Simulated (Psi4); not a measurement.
## Excited-state calculation, with input and output: CH3AlO

- system: CH3AlO (Al(CO)H3)
- method: TDA (B86bPBE)/aug-pcseg-1, RKS (Psi4 1.11)

The geometry comes from this level: GFN2-xTB.

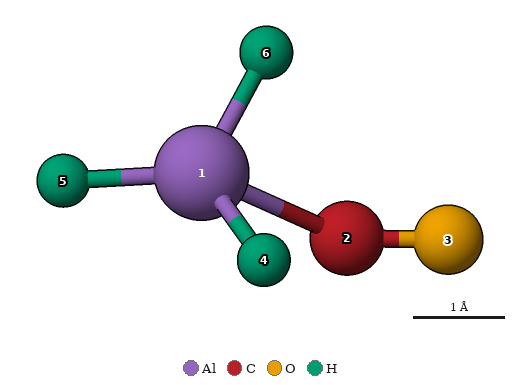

Fig. 1: The input geometry (ball-and-stick view, seen at a tilt; atoms are numbered from 1 in the order of the input). Sticks mark near contacts. Bond lengths as drawn: Al–C 2.09 Å, Al–H 1.54 to 1.58 Å and C–O 1.13 Å.

## Input file (calc.inp)
```python
memory 1.6 GB

molecule {
  Al    -0.199510    -0.012510    -0.765670
  C      0.178800     0.454460     1.239830
  O      0.582630    -0.003390     2.185370
  H      1.364860    -0.193790    -0.688020
  H     -0.782320     0.784950    -1.953560
  H     -1.144460    -1.029730    -0.017950
  units angstrom
  symmetry c1
}

set globals {
  basis aug-pcseg-1
  reference rks
  scf_type df
  save_jk true
}

from psi4.driver.procrouting.response.scf_response import tdscf_excitations
energy_value, wavefunction = energy("b86bpbe", return_wfn=True)
states = tdscf_excitations(wavefunction, states=5, tda=True)
```

Machine: 1 thread of Intel Xeon (Granite Rapids), 12 GiB of memory available, shared host.

Launched with:
```bash
psi4 -i calc.inp -o calc.out -n 1
```

## The program's output
```
Psi4 1.11 release

   => Loading Basis Set <=

    Name: AUG-PCSEG-1
    Role: ORBITAL
    Keyword: BASIS

         ---------------------------------------------------------
                                   SCF
                              RKS Reference
                        1 Threads,   1525 MiB Core
         ---------------------------------------------------------

  ==> Geometry <==

    Molecular point group: c1
    Full point group: C1

    Geometry (in Angstrom), charge = 0, multiplicity = 1:

       Center              X                  Y                   Z               Mass
    ------------   -----------------  -----------------  -----------------  -----------------
         AL          -0.294601726444    -0.092161070402    -1.222454548689    26.981538530000
         C            0.083708273556     0.374808929598     0.783045451311    12.000000000000
         O            0.487538273556    -0.083041070402     1.728585451311    15.994914619570
         H            1.269768273556    -0.273441070402    -1.144804548689     1.007825032230
         H           -0.877411726444     0.705298929598    -2.410344548689     1.007825032230
         H           -1.239551726444    -1.109381070402    -0.474734548689     1.007825032230

  Running in c1 symmetry.

  Rotational constants: A =      2.25535  B =      0.14899  C =      0.14896 [cm^-1]
  Rotational constants: A =  67613.64062  B =   4466.72496  C =   4465.61119 [MHz]
  Nuclear repulsion =   81.517240259074100

  Charge       = 0
  Multiplicity = 1
  Electrons    = 30
  Nalpha       = 15
  Nbeta        = 15

  ==> Algorithm <==

  SCF Algorithm Type is DF.
  DIIS enabled.
  MOM disabled.
  Fractional occupation disabled.
  Guess Type is SAD.
  Energy threshold   = 1.00e-06
  Density threshold  = 1.00e-06
  Integral threshold = 1.00e-12

  ==> Primary Basis <==

  Basis Set: AUG-PCSEG-1
    Blend: AUG-PCSEG-1
    Number of shells: 44
    Number of basis functions: 100
    Number of Cartesian functions: 106
    Spherical Harmonics?: true
    Max angular momentum: 2

  ==> DFT Potential <==

   => LibXC <=

    Version 7.1.2

   => Composite Functional: B86BPBE <=

    B86BPBE GGA Exchange-Correlation Functional

    Deriv               =              1
    GGA                 =           TRUE
    Meta                =          FALSE

    Exchange Hybrid     =          FALSE
    MP2 Hybrid          =          FALSE

   => Exchange Functionals <=

    1.0000   XC_GGA_X_B86_MGC

   => Correlation Functionals <=

    1.0000     XC_GGA_C_PBE

   => LibXC Density Thresholds  <==

    XC_GGA_C_PBE:  1.00E-12
    XC_GGA_X_B86_MGC:  1.00E-15

   => Molecular Quadrature <=

    Radial Scheme          =       TREUTLER
    Pruning Scheme         =           NONE
    Nuclear Scheme         =       TREUTLER

    Blocking Scheme        =         OCTREE
    BS radius alpha        =              1
    Pruning alpha          =              1
    Radial Points          =             75
    Spherical Points       =            302
    Total Points           =         132452
    Total Blocks           =           1073
    Max Points             =            256
    Max Functions          =            100
    Weights Tolerance      =       1.00E-15

   => Loading Basis Set <=

    Name: (AUG-PCSEG-1 AUX)
    Role: JKFIT
    Keyword: DF_BASIS_SCF

  ==> Integral Setup <==

  DFHelper Memory: AOs need 0.028 GiB; user supplied 0.774 GiB.
  SCF_SUBTYPE=INCORE selected. In-core MEM_DF algorithm will be used.
  Using in-core AOs.

  ==> MemDFJK: Density-Fitted J/K Matrices <==

    J tasked:                   Yes
    K tasked:                    No
    wK tasked:                   No
    Memory [MiB]:               792
    Algorithm:                 Core
    Schwarz Cutoff:           1E-12
    Mask sparsity (%):       0.9400
    Fitting Condition:        1E-10

   => Auxiliary Basis Set <=

  Basis Set: (AUG-PCSEG-1 AUX)
    Blend: DEF2-UNIVERSAL-JKFIT
    Number of shells: 106
    Number of basis functions: 334
    Number of Cartesian functions: 397
    Spherical Harmonics?: true
    Max angular momentum: 4

  Cached 100.0% of DFT collocation blocks in 0.343 [GiB].

  Minimum eigenvalue in the overlap matrix is 4.1599034217E-04.
  Reciprocal condition number of the overlap matrix is 4.7163007960E-05.
    Using symmetric orthogonalization.

  ==> Pre-Iterations <==

  SCF Guess: Superposition of Atomic Densities via on-the-fly atomic UHF (no occupation information).

   -------------------------
    Irrep   Nso     Nmo
   -------------------------
     A        100     100
   -------------------------
    Total     100     100
   -------------------------

  ==> Iterations <==

                           Total Energy        Delta E     RMS |[F,P]|

   @DF-RKS iter SAD:  -356.85362769765152   -3.56854e+02   0.00000e+00
   @DF-RKS iter   1:  -357.31810746889062   -4.64480e-01   4.34141e-03 DIIS/ADIIS
   @DF-RKS iter   2:  -357.36171737685595   -4.36099e-02   4.07806e-03 DIIS/ADIIS
   @DF-RKS iter   3:  -357.41862280477227   -5.69054e-02   2.39402e-03 DIIS/ADIIS
   @DF-RKS iter   4:  -357.44198658336455   -2.33638e-02   4.06556e-04 DIIS/ADIIS
   @DF-RKS iter   5:  -357.44271978117382   -7.33198e-04   7.11113e-05 DIIS
   @DF-RKS iter   6:  -357.44276029979318   -4.05186e-05   4.00358e-05 DIIS
   @DF-RKS iter   7:  -357.44277370839228   -1.34086e-05   3.21873e-06 DIIS
   @DF-RKS iter   8:  -357.44277378562668   -7.72344e-08   7.79644e-07 DIIS
  Energy and wave function converged.

  ==> Post-Iterations <==

   Electrons on quadrature grid:
      Ntotal   =   29.9999632378 ; deviation = -3.676e-05

    Orbital Energies [Eh]
    ---------------------

    Doubly Occupied:

       1A    -55.381375     2A    -18.894330     3A    -10.047822
       4A     -3.922818     5A     -2.531942     6A     -2.524501
       7A     -2.524220     8A     -1.106092     9A     -0.550645
      10A     -0.473861    11A     -0.459534    12A     -0.438192
      13A     -0.332468    14A     -0.274431    15A     -0.260267

    Virtual:

      16A     -0.113763    17A     -0.097611    18A     -0.039800
      19A     -0.009923    20A      0.006816    21A      0.007645
      22A      0.017377    23A      0.021954    24A      0.028846
      25A      0.041793    26A      0.051024    27A      0.052239
      28A      0.058749    29A      0.061967    30A      0.068720
      31A      0.077609    32A      0.098592    33A      0.103129
      34A      0.119397    35A      0.131538    36A      0.139164
      37A      0.148275    38A      0.155159    39A      0.164029
      40A      0.180975    41A      0.190298    42A      0.191323
      43A      0.195279    44A      0.209242    45A      0.214201
      46A      0.215767    47A      0.219145    48A      0.236331
      49A      0.240636    50A      0.249944    51A      0.281744
      52A      0.286880    53A      0.308680    54A      0.324457
      55A      0.335597    56A      0.381412    57A      0.433267
      58A      0.434476    59A      0.440345    60A      0.503842
      61A      0.514840    62A      0.521705    63A      0.536852
      64A      0.540493    65A      0.638849    66A      0.645038
      67A      0.647670    68A      0.677221    69A      0.680501
      70A      0.717351    71A      0.758046    72A      0.762342
      73A      0.867768    74A      0.915893    75A      0.954814
      76A      0.969703    77A      1.117318    78A      1.188225
      79A      1.270738    80A      1.335021    81A      1.642572
      82A      1.669962    83A      1.730543    84A      1.785567
      85A      1.851901    86A      1.932073    87A      1.940236
      88A      1.960306    89A      1.993124    90A      2.024813
      91A      2.107422    92A      2.251389    93A      2.350428
      94A      2.350843    95A      2.445401    96A      2.474433
      97A      2.519287    98A      2.777809    99A      2.810104
     100A      3.288336

    Final Occupation by Irrep:
              A
    DOCC [    15 ]
    NA   [    15 ]
    NB   [    15 ]

  @DF-RKS Final Energy:  -357.44277378562668

   => Energetics <=

    Nuclear Repulsion Energy =             81.5172402590741001
    One-Electron Energy =                -654.4691045213753569
    Two-Electron Energy =                 249.1184162924441807
    DFT Exchange-Correlation Energy =     -33.6093258157696368
    Empirical Dispersion Energy =           0.0000000000000000
    VV10 Nonlocal Energy =                  0.0000000000000000
    Total Energy =                       -357.4427737856266845

Computation Completed

Properties will be evaluated at   0.000000,   0.000000,   0.000000 [a0]

Properties computed using the SCF density matrix

 Multipole Moments:

 ------------------------------------------------------------------------------------
     Multipole            Electronic (a.u.)      Nuclear  (a.u.)        Total (a.u.)
 ------------------------------------------------------------------------------------

 L = 1.  Multiply by 2.5417464519 to convert [e a0] to [Debye]
 Dipole X            :          0.5509011           -0.5186576            0.0322434
 Dipole Y            :          0.7908001           -0.5500844            0.2407157
 Dipole Z            :          3.0583159           -2.6358589            0.4224570
 Magnitude           :                                                    0.4872922

 ------------------------------------------------------------------------------------

	total time  =          3 seconds =       0.05 minutes

******************************************************************************************
**********                               WARNING                                **********
**********       The names of excited state variables changed between 1.5       **********
**********     and 1.6. For a quick solution, remove the symmetry specifier     **********
**********   from the variable name. For full details, see 'Notes on Psivars'   **********
**********                        in the documentation.                         **********
******************************************************************************************

         ---------------------------------------------------------
                         TDSCF excitation energies
         ---------------------------------------------------------

  ==> Options <==

     Residual threshold  : 1.0000e-04
     Initial guess       : denominators
     Reference           : RHF
     Solver type         : TDA (Davidson)

  ==> Requested Excitations <==

      5 singlet states with A symmetry

  ==> Seeking the lowest 5 singlet states with A symmetry

                         Generalized Davidson Solver

  ==> Options <==

    Max number of iterations        = 60
    Eigenvector tolerance           = 1.0000e-04
    Max number of expansion vectors = 1000

  => Iterations <=
                           Max[D[value]]     Max[|R|]   # vectors
  DavidsonSolver iter   1:   2.29973e-01  7.38221e-02     20
  DavidsonSolver iter   2:   6.28029e-03  3.24408e-02     25
  DavidsonSolver iter   3:   1.34200e-03  6.82772e-03     30
  DavidsonSolver iter   4:   7.47827e-05  8.82159e-04     35
  DavidsonSolver iter   5:   1.09574e-06  7.87092e-05     38      Converged

******************************************************************************************
**********                               WARNING                                **********
**********  Length-gauge rotatory strengths are **NOT** gauge-origin invariant  **********
******************************************************************************************

                                    Excitation Energy         Total Energy        Oscillator Strength             Rotatory Strength
     #   Sym: GS->ES (Trans)        au              eV              au          au (length)    au (velocity)    au (length)    au (velocity)
    ---- -------------------- --------------- --------------- --------------- --------------- --------------- --------------- ---------------
     1        A->A (1 A)       0.15869         4.31819        -357.28408       0.0270          0.0016          0.0006          0.0001
     2        A->A (1 A)       0.16316         4.43983        -357.27961       0.0021          0.0030         -0.0003         -0.0000
     3        A->A (1 A)       0.17581         4.78406        -357.26696       0.0443          0.0031          0.0001          0.0000
     4        A->A (1 A)       0.20524         5.58482        -357.23754       0.0958          0.0146         -0.0005         -0.0002
     5        A->A (1 A)       0.22767         6.19523        -357.21510       0.0012          0.0013          0.0002          0.0001

Contributing excitations
Only contributions with abs(coeff) > 1.00e-01 will be printed:

Excited State    1 (1 A):   0.15869 au   287.12 nm f = 0.0270
  Sums of squares: Xssq =  1.000000e+00
     14a  ->  17a     0.427504 (18.276%)
     15a  ->  16a     0.894519 (80.016%)

Excited State    2 (1 A):   0.16316 au   279.25 nm f = 0.0021
  Sums of squares: Xssq =  1.000000e+00
     14a  ->  16a    -0.691956 (47.880%)
     15a  ->  17a    -0.720056 (51.848%)

Excited State    3 (1 A):   0.17581 au   259.16 nm f = 0.0443
  Sums of squares: Xssq =  1.000000e+00
     13a  ->  17a    -0.148862 ( 2.216%)
     14a  ->  16a    -0.700960 (49.134%)
     14a  ->  18a    -0.129325 ( 1.672%)
     15a  ->  17a     0.671703 (45.118%)

Excited State    4 (1 A):   0.20524 au   222.00 nm f = 0.0958
  Sums of squares: Xssq =  1.000000e+00
     13a  ->  16a    -0.509281 (25.937%)
     13a  ->  18a    -0.104577 ( 1.094%)
     14a  ->  17a    -0.776735 (60.332%)
     15a  ->  16a     0.301502 ( 9.090%)
     15a  ->  19a     0.101109 ( 1.022%)

Excited State    5 (1 A):   0.22767 au   200.13 nm f = 0.0012
  Sums of squares: Xssq =  1.000000e+00
     15a  ->  18a    -0.992735 (98.552%)

******************************************************************************************
**********                               WARNING                                **********
**********       The names of excited state variables changed between 1.5       **********
**********     and 1.6. For a quick solution, remove the symmetry specifier     **********
**********   from the variable name. For full details, see 'Notes on Psivars'   **********
**********                        in the documentation.                         **********
******************************************************************************************

    Psi4 run time: 0:00:10.84
```

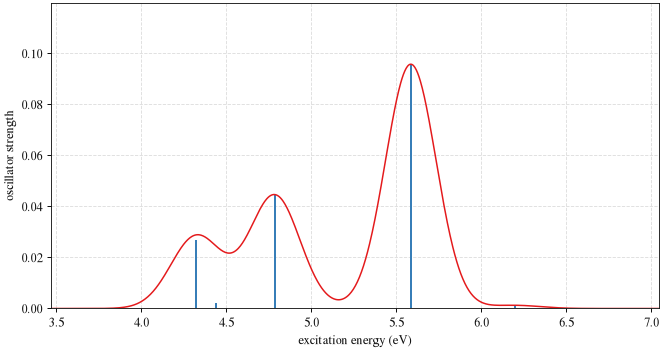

Fig. 2: Computed excitations as sticks (degenerate states added up, dark ones marked on the axis), with a Gaussian envelope of 0.35 eV full width at half maximum, scaled to the tallest. Of the 5 states the lowest lies at 4.32 eV (f = 0.027); the strongest line is at 5.58 eV, or 222 nm (f = 0.096).

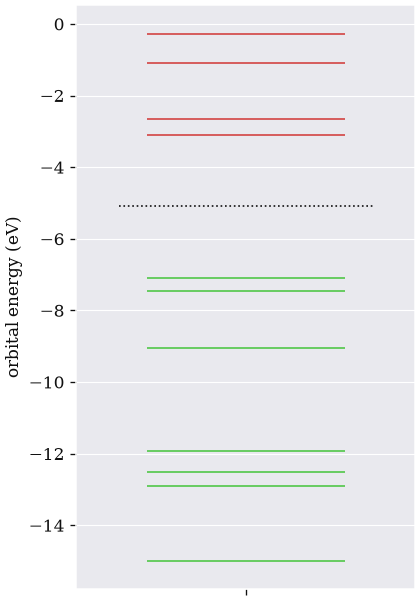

Fig. 3: Orbital energies near the frontier; the dotted line parts filled from empty levels, and levels within 0.02 eV of each other stand side by side. Highest filled −7.08 eV, lowest empty −3.10 eV, 3.98 eV apart.

## Key numbers

| quantity | value |
| --- | --- |
| outcome | converged |
| total energy | −357.442774 hartree |
| basis functions | 100 |
| HOMO | −7.08 eV |
| LUMO | −3.10 eV |
| dipole moment | 1.24 D |
| lowest excitation | 4.32 eV |
| wall time | 12 s |
| peak memory | 0.59 GiB |
